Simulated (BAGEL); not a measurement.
# BNH4 (SMILES BN) at 3 levels

We compute a comparison of 3 runs (B3LYP/STO-3G, B3LYP/6-31G*, RI-MP2/6-31+G*) of BNH4. 

The results are computed with BAGEL 1.2.2.

3 further runs of the same task are left out: 3 set aside as unsound or not needed.

### 1 The molecule

The species is BNH4 (6 atoms), meant as a singlet with charge 0. SMILES: `BN`. Geometry: relaxed at PBE0-D4/def2-TZVP.

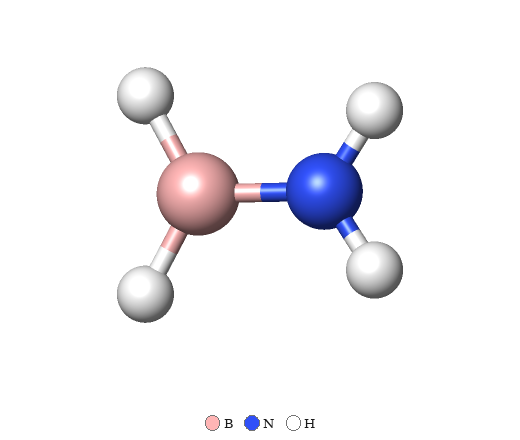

The structure, seen from a chosen angle (boron pink, nitrogen blue, hydrogen white).

### 2 The energy at B3LYP/STO-3G (density fitting with qzvpp-jkfit) (run 1)

Contents of input.json:

```json
{ "bagel" : [

{
  "title" : "molecule",
  "basis" : "sto-3g",
  "df_basis" : "qzvpp-jkfit",
  "geometry" : [
    { "atom" : "B", "xyz" : [ -0.24226289, -1.28425787, -0.04837699 ] },
    { "atom" : "N", "xyz" : [  0.27608899,  1.28010048,  0.02040904 ] },
    { "atom" : "H", "xyz" : [  0.42670016, -2.58514534,  1.67713194 ] },
    { "atom" : "H", "xyz" : [ -1.34548500, -2.13293388, -1.83152256 ] },
    { "atom" : "H", "xyz" : [ -0.22979070,  2.48253321, -1.36211459 ] },
    { "atom" : "H", "xyz" : [  1.19430691,  2.11913888,  1.45754576 ] }
  ]
},
{ "title" : "ks", "xc_func" : "b3lyp" },
{ "title" : "print", "file" : "orbitals.molden", "orbitals" : "true" }

]}
```

The run is started by

```bash
$ BAGEL_NUM_THREADS=1 BAGEL input.json > input.out
```

Output:

```text
* using 1 threads per process

  ===============================================================
  ===============================================================

  *** Geometry ***

  { "atom" : "B", "xyz" : [     -0.242263,     -1.284258,     -0.048377 ] },
  { "atom" : "N", "xyz" : [      0.276089,      1.280100,      0.020409 ] },
  { "atom" : "H", "xyz" : [      0.426700,     -2.585145,      1.677132 ] },
  { "atom" : "H", "xyz" : [     -1.345485,     -2.132934,     -1.831523 ] },
  { "atom" : "H", "xyz" : [     -0.229791,      2.482533,     -1.362115 ] },
  { "atom" : "H", "xyz" : [      1.194307,      2.119139,      1.457546 ] },

  Number of auxiliary basis functions:      224

  Since a DF basis is specified, we compute 2- and 3-index integrals:
    o Being stored without compression. Storage requirement is 0.000 GB

  Number of basis functions:       14
  Number of electrons      :       16

    * METHOD: MOLECULE                             0.05

  *** Kohn-Sham DFT ***

    * Removing 8985 points whose weight is below 1.00e-10
    * Grid points: 80451

  === Nuclear Repulsion ===
    32.3160930549

       - DIIS with orbital gradients will be used.

  === KS iteration (b3lyp / sto-3g) ===
      0        -74.61848943          0.16557465           0.15
      1        -73.84072772          0.21481489           0.13
      2        -72.26083855          0.14453056           0.13
      3        -77.80261756          0.22005024           0.12
      4        -79.43099899          0.14704490           0.10
      5        -79.52569003          0.13913741           0.10
      6        -79.50138017          0.14006786           0.10
      7        -79.52275322          0.13809269           0.09
      8        -80.76808269          0.05953759           0.11
      9        -80.99167152          0.00763569           0.12
     10        -80.99515617          0.00131436           0.12
     11        -80.99526055          0.00049957           0.11
     12        -80.99527341          0.00002801           0.10
     13        -80.99527346          0.00000426           0.10
     14        -80.99527346          0.00000010           0.10
     15        -80.99527346          0.00000001           0.10
    * SCF iteration converged.

    * Permanent dipole moment:
           (   -0.172019,    -0.851582,    -0.022835) a.u.

    * METHOD: KS                                   1.98

    * METHOD: PRINT                                0.00

  ===============================================================
```

Wall time 2.6 s (1 thread of AMD EPYC 7R43 (Zen 3), shared host); peak memory 0.099 GiB.

### 3 The energy at B3LYP/6-31G(d) (density fitting with qzvpp-jkfit, spherical functions) (run 2)

Contents of calc.json:

```json
{ "bagel": [

{
  "title": "molecule",
  "basis": "6-31gs.json",
  "df_basis": "qzvpp-jkfit",
  "angstrom": false,
  "geometry": [
    { "atom": "B", "xyz": [    -0.24226289,    -1.28425787,    -0.04837699 ] },
    { "atom": "N", "xyz": [     0.27608899,     1.28010048,     0.02040904 ] },
    { "atom": "H", "xyz": [     0.42670016,    -2.58514534,     1.67713194 ] },
    { "atom": "H", "xyz": [    -1.34548500,    -2.13293388,    -1.83152256 ] },
    { "atom": "H", "xyz": [    -0.22979070,     2.48253321,    -1.36211459 ] },
    { "atom": "H", "xyz": [     1.19430691,     2.11913888,     1.45754576 ] }
  ]
},

{ "title": "ks", "xc_func": "b3lyp" },

{ "title": "print", "file": "orbitals.molden", "orbitals": true }

]}
```

The basis set 6-31G* is read from a file made from the Basis Set Exchange's data (not shown).

The run is started by

```bash
$ BAGEL_NUM_THREADS=1 BAGEL calc.json > calc.out
```

Output:

```text
* using 1 threads per process

  ===============================================================
  ===============================================================

  *** Geometry ***

  { "atom" : "B", "xyz" : [     -0.242263,     -1.284258,     -0.048377 ] },
  { "atom" : "N", "xyz" : [      0.276089,      1.280100,      0.020409 ] },
  { "atom" : "H", "xyz" : [      0.426700,     -2.585145,      1.677132 ] },
  { "atom" : "H", "xyz" : [     -1.345485,     -2.132934,     -1.831523 ] },
  { "atom" : "H", "xyz" : [     -0.229791,      2.482533,     -1.362115 ] },
  { "atom" : "H", "xyz" : [      1.194307,      2.119139,      1.457546 ] },

  Number of auxiliary basis functions:      224

  Since a DF basis is specified, we compute 2- and 3-index integrals:
    o Being stored without compression. Storage requirement is 0.002 GB

  Number of basis functions:       36
  Number of electrons      :       16

    * METHOD: MOLECULE                             0.05

  *** Kohn-Sham DFT ***

    * Removing 8985 points whose weight is below 1.00e-10
    * Grid points: 80451

  === Nuclear Repulsion ===
    32.3160930549

       - DIIS with orbital gradients will be used.

  === KS iteration (b3lyp / 6-31gs.json) ===
      0        -69.06174924          0.21551214           0.14
      1        -71.05201220          0.15525605           0.10
      2        -69.97459675          0.22634982           0.09
      3        -80.81158792          0.11448298           0.09
      4        -81.30431052          0.09092788           0.10
      5        -81.53271169          0.07538620           0.09
      6        -82.00632893          0.01888432           0.13
      7        -82.03753516          0.00141953           0.11
      8        -82.03768251          0.00024842           0.11
      9        -82.03768761          0.00003783           0.11
     10        -82.03768773          0.00000166           0.11
     11        -82.03768773          0.00000048           0.10
     12        -82.03768773          0.00000010           0.11
     13        -82.03768773          0.00000001           0.11
     14        -82.03768773          0.00000000           0.10
    * SCF iteration converged.

    * Permanent dipole moment:
           (   -0.167107,    -0.827288,    -0.022168) a.u.

    * METHOD: KS                                   1.96

    * METHOD: PRINT                                0.01

  ===============================================================
```

It took 2.6 s on 1 thread of AMD EPYC 7R43 (Zen 3), shared host; peak memory 0.15 GiB.

### 4 Energy and forces at RI-MP2/6-31+G(d) (density fitting with qzvpp-jkfit, cc-pv5z-ri for correlation, spherical functions) (run 3)

Contents of input.json:

```json
{ "bagel": [

{
  "title": "molecule",
  "basis": "6-31+gs.json",
  "df_basis": "qzvpp-jkfit",
  "geometry": [
    { "atom": "B", "xyz": [    -0.24226289,    -1.28425787,    -0.04837699 ] },
    { "atom": "N", "xyz": [     0.27608899,     1.28010048,     0.02040904 ] },
    { "atom": "H", "xyz": [     0.42670016,    -2.58514534,     1.67713194 ] },
    { "atom": "H", "xyz": [    -1.34548500,    -2.13293388,    -1.83152256 ] },
    { "atom": "H", "xyz": [    -0.22979070,     2.48253321,    -1.36211459 ] },
    { "atom": "H", "xyz": [     1.19430691,     2.11913888,     1.45754576 ] }
  ]
},

{
  "title": "force",
  "method": [
    { "title": "mp2", "ncore": 2, "aux_basis": "cc-pv5z-ri" }
  ]
}

]}
```

The basis set 6-31+G* is read from a file made from the Basis Set Exchange's data (not shown).

The run is started by

```bash
$ BAGEL_NUM_THREADS=1 BAGEL input.json > input.out
```

Output:

```text
* using 1 threads per process

  ===============================================================
  ===============================================================

  *** Geometry ***

  { "atom" : "B", "xyz" : [     -0.242263,     -1.284258,     -0.048377 ] },
  { "atom" : "N", "xyz" : [      0.276089,      1.280100,      0.020409 ] },
  { "atom" : "H", "xyz" : [      0.426700,     -2.585145,      1.677132 ] },
  { "atom" : "H", "xyz" : [     -1.345485,     -2.132934,     -1.831523 ] },
  { "atom" : "H", "xyz" : [     -0.229791,      2.482533,     -1.362115 ] },
  { "atom" : "H", "xyz" : [      1.194307,      2.119139,      1.457546 ] },

  Number of auxiliary basis functions:      224

  Since a DF basis is specified, we compute 2- and 3-index integrals:
    o Being stored without compression. Storage requirement is 0.003 GB

  Number of basis functions:       44
  Number of electrons      :       16

    * METHOD: MOLECULE                             0.08

  The gradients will be computed analytically.

  *** RHF ***

  === Nuclear Repulsion ===
    32.3160930549

      * DIIS with orbital gradients will be used.

  === RHF iteration (6-31+gs.json) ===
      0        -81.37493351          0.03240851           0.01
      1        -81.45866478          0.01833962           0.01
      2        -81.49169403          0.00239565           0.01
      3        -81.49250473          0.00029748           0.01
      4        -81.49251664          0.00005771           0.01
      5        -81.49251745          0.00001067           0.01
      6        -81.49251748          0.00000280           0.01
      7        -81.49251748          0.00000064           0.01
      8        -81.49251748          0.00000018           0.01
      9        -81.49251748          0.00000006           0.01
     10        -81.49251748          0.00000001           0.01
     11        -81.49251748          0.00000000           0.01
    * SCF iteration converged.

    * Permanent dipole moment:
           (   -0.135020,    -0.668642,    -0.017906) a.u.

  === DF-MP2 calculation ===

    * freezing 2 orbitals
  Number of auxiliary basis functions:      750

  Since a DF basis is specified, we compute 2- and 3-index integrals:
    o Being stored without compression. Storage requirement is 0.012 GB

  Number of basis functions:       44
  Number of electrons      :       16

      MP2 correlation energy:   -0.2432218455

    * Permanent dipole moment: MP2 unrelaxed
           (   -0.137759,    -0.682176,    -0.018270) a.u.

  === Z-vector iteration ===

      0     0.00040769019928           0.00
      1     0.00011092811947           0.00
      2     0.00002950586282           0.00
      3     0.00000593608480           0.00
      4     0.00000218002687           0.00
      5     0.00000035432508           0.00
      6     0.00000005168435           0.00
      7     0.00000000741917           0.00

    * Permanent dipole moment: MP2 relaxed
           (   -0.154292,    -0.763926,    -0.020459) a.u.

  * Nuclear energy gradient

    o Atom   0
        x          0.0028608176
        y          0.0142396980
        z          0.0003673383
    o Atom   1
        x         -0.0013606676
        y         -0.0069421686
        z         -0.0001151054
    o Atom   2
        x          0.0002752365
        y         -0.0004046467
        z          0.0006565190
    o Atom   3
        x         -0.0003931522
        y         -0.0002323670
        z         -0.0006650226
    o Atom   4
        x          0.0016436669
        y         -0.0039045768
        z          0.0044918269
    o Atom   5
        x         -0.0030259013
        y         -0.0027559389
        z         -0.0047355563

    * METHOD: FORCE                                2.67

  ===============================================================
```

Run time: 3.6 s. Hardware: 1 thread of AMD EPYC 7R43 (Zen 3), shared host; peak memory 0.099 GiB.

### 5 The series

| run | level | task | fitting correlation | energy (Eh) | dipole moment (D) | HOMO energy (eV) | LUMO energy (eV) | wall time |
| --- | --- | --- | --- | --- | --- | --- | --- | --- |
| 1 | B3LYP/STO-3G (density fitting with qzvpp-jkfit) | energy | – | -80.995273 | 2.21 | -6.27 | 3.81 | 2.6 s |
| 2 | B3LYP/6-31G* (density fitting with qzvpp-jkfit, spherical functions) | energy | – | -82.037688 | 2.15 | -8.04 | 0.71 | 2.6 s |
| 3 | RI-MP2/6-31+G* (density fitting with qzvpp-jkfit, cc-pv5z-ri for correlation, spherical functions) | gradient | cc-pv5z-ri | -81.735739 | 1.98 | – | – | 3.6 s |

### 6 Summary of results

| quantity | value |
| --- | --- |
| run 3: total energy | -81.73574 Eh |
| run 3: dipole moment (of the density that the program reports) | 1.98 D |
| run 3: correlation energy (2 core orbitals frozen) | -243.2 mEh |
| run 3: largest force on an atom | 0.747 eV/Å |

What this shows: The dipole moment (its size) runs from 1.98 D (RI-MP2/6-31+G*) to 2.21 D (B3LYP/STO-3G). The two ends differ in method and basis. In run 1 the basis is minimal, so the values are rough. All runs together took 8.8 s, the longest 3.6 s.
